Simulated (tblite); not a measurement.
## C$_{4}$H$_{3}$F$_{3}$: frequency calculation

C$_{4}$H$_{3}$F$_{3}$, SMILES FC=CC=C(F)F, computed with GFN2-xTB, R-SCC (tblite 0.8.0).

The geometry was optimised with GFN2-xTB.

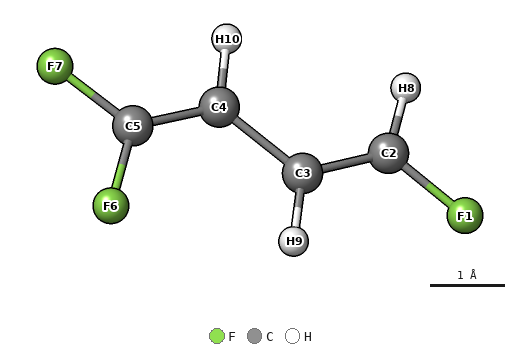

*The structure as given in the input (ball-and-stick view, seen at a tilt; atoms are numbered from 1 in the order of the input).*

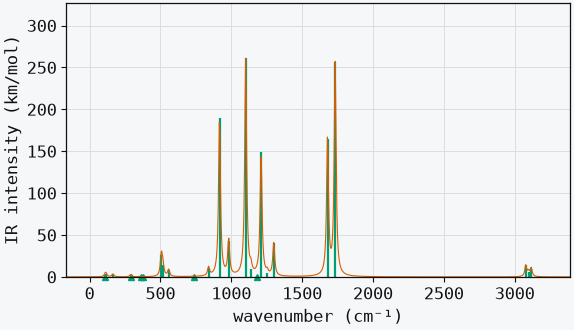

*Harmonic infrared spectrum, unscaled: sticks (degenerate modes added up, dark ones marked on the axis) with a Lorentzian envelope of 16 cm⁻¹ full width, scaled to the tallest stick.*

24 modes from 109 to 3117 cm⁻¹, none imaginary. The strongest line is at 1101 cm⁻¹ (261 km/mol).

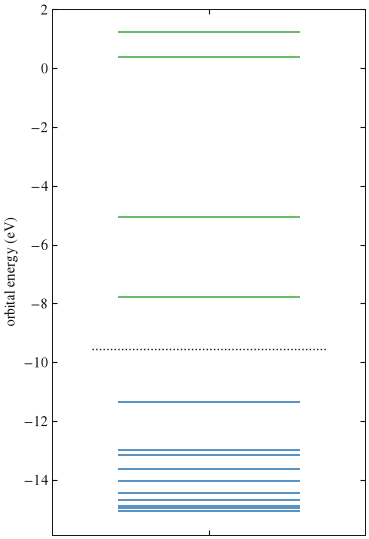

*Orbital energies near the frontier; the dotted line parts filled from empty levels, and levels within 0.02 eV of each other stand side by side.*

Highest filled −11.36 eV, lowest empty −7.77 eV, 3.59 eV apart.

The input and output of the run follow.

## Input (job.py)
```python
import json
import numpy as np
from tblite.interface import Calculator
from tblite.interface import symbols_to_numbers
from ase.data import atomic_masses

symbols = list(map(str, np.loadtxt("input.xyz", skiprows=2, usecols=0, dtype=str, ndmin=1)))
numbers = np.array(symbols_to_numbers(symbols))
positions = np.loadtxt("input.xyz", skiprows=2, usecols=(1, 2, 3), ndmin=2) / 0.5291772

calc = Calculator("GFN2-xTB", numbers, positions, charge=0, uhf=0)
calc.set("verbosity", 0)
calc.set("accuracy", 0.01)
sp = calc.singlepoint()
h = 0.005  # bohr
n = positions.size
H, D = np.zeros((n, n)), np.zeros((n, 3))
for a in range(n):
    g, d = [], []
    for sign in (1, -1):
        x = positions.ravel().copy()
        x[a] += sign * h
        calc.update(x.reshape(-1, 3))
        y = calc.singlepoint()
        g.append(y.get('gradient').ravel())
        d.append(y.get('dipole'))
    H[a], D[a] = (g[0] - g[1]) / (2 * h), (d[0] - d[1]) / (2 * h)
mass = np.repeat(atomic_masses[numbers], 3)
H = (H + H.T) / 2 / np.sqrt(np.outer(mass, mass))
# project out translations and rotations
com = positions - atomic_masses[numbers] @ positions / atomic_masses[numbers].sum()
T = [np.tile(v, len(numbers)) for v in np.eye(3)] + [np.cross(com, v).ravel() for v in np.eye(3)]
U, sv, _ = np.linalg.svd((np.array(T) * np.sqrt(mass)).T)
Q = U[:, (sv > 1e-3 * sv.max()).sum():]
w, V = np.linalg.eigh(Q.T @ H @ Q)
freq = np.sign(w) * np.sqrt(np.abs(w)) * 5140.487
inten = (((Q @ V).T / np.sqrt(mass)) @ D) ** 2
inten = inten.sum(axis=1) * 974.88
print(f"E = {sp.get('energy'):.8f} Eh, max gradient {np.abs(sp.get('gradient')).max():.2e} Eh/bohr")
print("mode   frequency/cm^-1   IR/(km/mol)")
for i, (v, s) in enumerate(zip(freq, inten), 1):
    print(f"{i:4d} {v:14.2f} {s:14.3f}")
zpe = freq[freq > 0].sum() / 2 / 219474.63
print(f"imaginary modes: {(freq < -10).sum()}, zero-point energy {zpe:.6f} Eh = {zpe * 627.5095:.4f} kcal/mol")
out = {k: np.asarray(sp.get(k)).tolist() for k in ("energy", "gradient", "charges", "dipole", "orbital-energies", "orbital-occupations")}
out.update(symbols=symbols, positions=(positions * 0.529177210903).tolist(), frequencies=freq.tolist(), intensities=inten.tolist(), zpe=zpe)
json.dump(out, open("results.json", "w"))
```

## File input.xyz
```
10

F     -0.820696    -2.865520     0.173012
C     -0.264462    -1.773076    -0.358003
C     -0.306355    -0.599700     0.263738
C      0.288031     0.588845    -0.293835
C      0.257113     1.769061     0.312216
F     -0.307494     2.023043     1.484456
F      0.794920     2.878204    -0.176587
H      0.198943    -1.971218    -1.313755
H     -0.799132    -0.516333     1.221232
H      0.784332     0.527295    -1.248974
```

Command:
```bash
python job.py
```

## Log
```
E = -24.23915495 Eh, max gradient 2.33e-05 Eh/bohr
mode   frequency/cm^-1   IR/(km/mol)
   1         109.28          2.412
   2         115.64          3.876
   3         164.18          3.389
   4         289.92          2.685
   5         365.10          0.790
   6         377.06          0.037
   7         506.17         25.920
   8         516.81         14.290
   9         558.00          8.463
  10         738.15          0.823
  11         839.38         10.509
  12         916.90        189.774
  13         981.51         43.061
  14        1101.46        261.079
  15        1138.14          8.890
  16        1182.80          1.013
  17        1210.10        148.703
  18        1253.55          4.716
  19        1299.64         39.908
  20        1679.13        164.996
  21        1732.82        256.953
  22        3078.01         13.741
  23        3097.84          5.585
  24        3116.59         10.256
imaginary modes: 0, zero-point energy 0.060071 Eh = 37.6952 kcal/mol
```

## Key numbers

| quantity | value |
| --- | --- |
| outcome | converged |
| total energy | −24.239155 hartree |
| basis functions | 31 |
| largest force | 0.001 eV/Å |
| HOMO | −11.36 eV |
| LUMO | −7.77 eV |
| zero-point energy | 0.060071 hartree |
| dipole moment | 1.85 D |
| wavenumbers, lowest and highest | 109 and 3117 cm⁻¹ |
| hardware | 1 thread of Intel Xeon @ 2.50GHz (Skylake/Cascade Lake), 189 GiB of memory available, shared host |
| wall time | 1.6 s |
| peak memory | 0.067 GiB |
